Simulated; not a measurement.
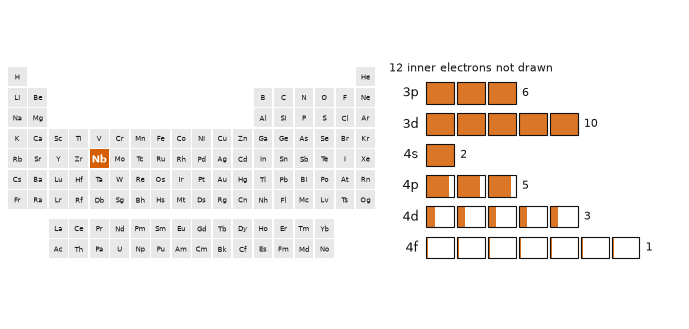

Figure 1. Left, the place of niobium in the periodic table; right, the outer shells as the input fills them: a box for each of the 2l + 1 orbitals, shaded by the share of the shell that is filled, with the electron count at the right.

**Nb²⁺: atomic calculation**

- system: Nb²⁺, configuration [Ar] 3d10 4s2 4p5 4d3 4f1.
- method: non-relativistic Kohn-Sham, HCTH/407, spin-polarised, spherical densities, point nucleus (a radial solver)

## The input
```
Z 41
configuration [Ar] 3d10 4s2 4p5 4d3 4f1
relativity non-relativistic
functional hcth_407
spin polarised
nucleus point
```

Energies in input and log are in hartree, lengths in bohr.

Hardware: 1 CPU thread, shared host.

The run was one of a batch that the task file lists, launched with:
```bash
python <driver script> task.json out
```

## The program's output
```
1s      1   1.0000        -675.55994957
2s      1   1.0000         -94.04563613
2p      1   3.0000         -86.56249430
3s      1   1.0000         -16.54665822
3p      1   3.0000         -13.69273964
3d      1   5.0000          -8.46755257
4s      1   1.0000          -3.08370889
4p      1   3.0000          -2.27643397
4d      1   3.0000          -1.03200017
4f      1   1.0000          -0.24082385
1s      2   1.0000        -675.55374305
2s      2   1.0000         -94.02498390
2p      2   3.0000         -86.54386139
3s      2   1.0000         -16.53417496
3p      2   3.0000         -13.67749865
3d      2   5.0000          -8.44532054
4s      2   1.0000          -2.93029134
4p      2   2.0000          -2.12075580
4d      2   0.0000          -1.89883994
4f      2   0.0000          -0.54665677
Etot -3755.1221163468063
Ekin 3753.145797820007
Encl -8904.870607202467
Eh 1515.1372746255454
Exc -118.53458158989181
err 1.7800576205526711e-06
it 170
```

## Outcome

```tsv
quantity	value
outcome	not converged
total energy	−3755.1221 hartree
kinetic energy	3753.1458 hartree
electron–nucleus energy	−8904.8706 hartree
Hartree energy	1515.1373 hartree
exchange–correlation energy	−118.534582 hartree
SCF iterations	170
wall time	1.8 s
```

## Diagnosis

The run did not meet its convergence test in 170 iterations, so its last values are not results.
